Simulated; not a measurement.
```cif
data_structure
_symmetry_space_group_name_H-M 'P 1'
_symmetry_Int_Tables_number 1
_cell_length_a 6.4933
_cell_length_b 6.4933
_cell_length_c 2.8342
_cell_angle_alpha 90.000
_cell_angle_beta 90.000
_cell_angle_gamma 90.000
_cell_volume 119.50
loop_
_atom_site_label
_atom_site_type_symbol
_atom_site_fract_x
_atom_site_fract_y
_atom_site_fract_z
_atom_site_occupancy
Fe1 Fe 0.39187 0.18690 0.50000 1
Fe2 Fe 0.89187 0.68690 0.00000 1
Fe3 Fe 0.60813 0.81310 0.50000 1
Fe4 Fe 0.10813 0.31310 0.00000 1
Fe5 Fe 0.18690 0.60813 0.50000 1
Fe6 Fe 0.68690 0.10813 0.00000 1
Fe7 Fe 0.31310 0.89187 0.00000 1
Fe8 Fe 0.81310 0.39187 0.50000 1
Pt1 Pt 0.00000 0.00000 0.50000 1
Pt2 Pt 0.50000 0.50000 0.00000 1
```

Space group I4/m; a structure generated by program, which may or may not match a known phase; changed on purpose from its base cell (volume × 0.94, shape and atoms relaxed); computed pressure about 13 GPa in this cell; spin-polarised.

These are results of DFT PBE, scalar-relativistic, plane waves, PAW, not measurements.

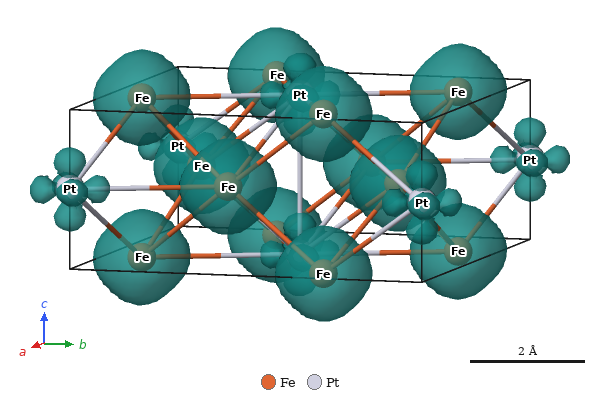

Fe$_{4}$Pt. Isosurface of the spin density (up minus down) at +0.2 e/Å³ (teal), seen slightly off an axis. Sticks mark near contacts.

### Which atoms carry the moments, and with what signs?

The largest spin moments sit on Fe: +2.6 μB (×8) in one cell of 10 atoms, with smaller moments on other sites: Pt (up to +0.50 μB): parallel main moments (a ferromagnetic arrangement) in this solution. The cell of the calculation (5 atoms) carries 10.8 μB of net spin moment.

A run of the PBE fixed-volume relaxation behind this (5 atoms in its input) needed 5.9 min (wall time) on 4 threads of Arm Neoverse N1, with a peak memory of 1.8 GiB. Launch command: `dft run input.yaml --threads 4 --pin off --max-ram 8192MiB --backend cpu --events-out ev --progress --plain --runs-dir out`. The host was shared with other jobs. The program was a development build.
